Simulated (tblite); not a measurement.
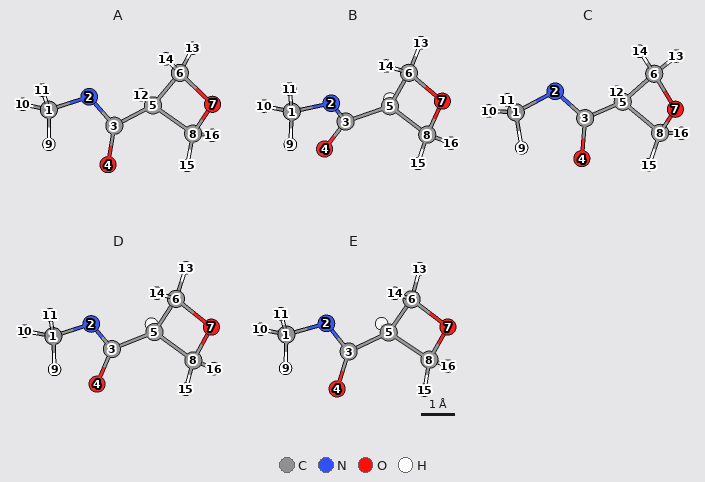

5 geometries from one relaxation of C5H8NO2 (multiplicity 2), in shuffled order. A ball-and-stick model, seen at a tilt.

Method: GFN2-xTB geometry optimisation, gas phase in tblite. 

**Order the frames from highest to lowest energy.**

C, A, E, D, B. They are steps 0, 17, 48, 54, 85, at +1.023 eV, +0.203 eV, +0.100 eV, +0.056 eV relative to the last. The largest move after the best rigid fit is that of O4, 1.38 Å. By element the largest moves are O 1.38 Å, H 0.82 Å, N 0.51 Å, C 0.49 Å. Some distances before and after: N2–C3 1.398 → 1.309 Å, C1–N2 1.482 → 1.412 Å, C1–H9 1.129 → 1.095 Å, C6–O7 1.386 → 1.419 Å. Bond angles that change, for instance: C1–N2–C3 116.5° → 126.7°, N2–C3–C5 123.4° → 114.2°, O4–C3–C5 116.2° → 124.0°. Groups turn about C3–C5 by about 55°, C1–N2 by about 40°. The energy falls by 1.023 eV in 85 geometry steps.

Cost: the GFN2-xTB geometry optimisation behind this (16 atoms in its input) took 0.43 s of wall time on one thread of Arm Neoverse V2, with a peak memory of 0.18 GiB. The host was shared with other jobs, which can slow a run.
